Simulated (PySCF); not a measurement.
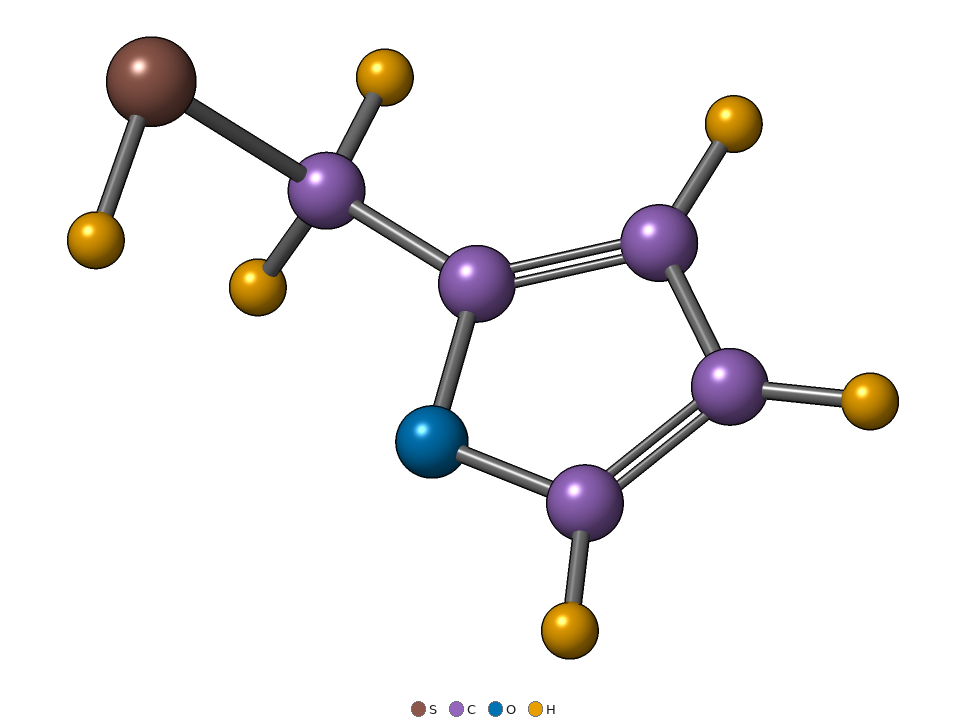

The picture comes from a calculation with PySCF.

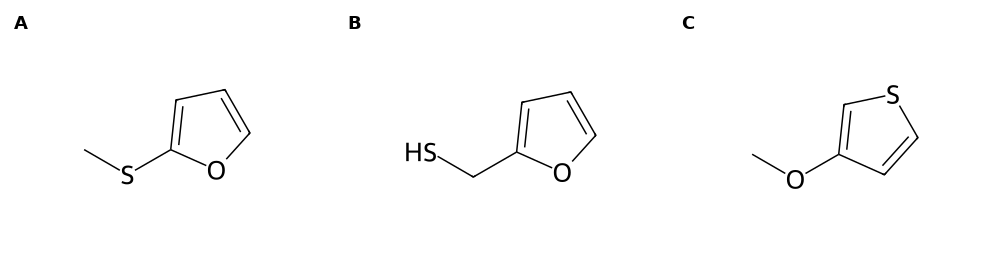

Question: Which structural formula matches the 3D model?

Answer: B, `SCc1ccco1`.

Cost: 3 timed runs behind this (inputs of 13 atoms) took 28 to 69 s of wall time each, on one thread (processor not recorded).
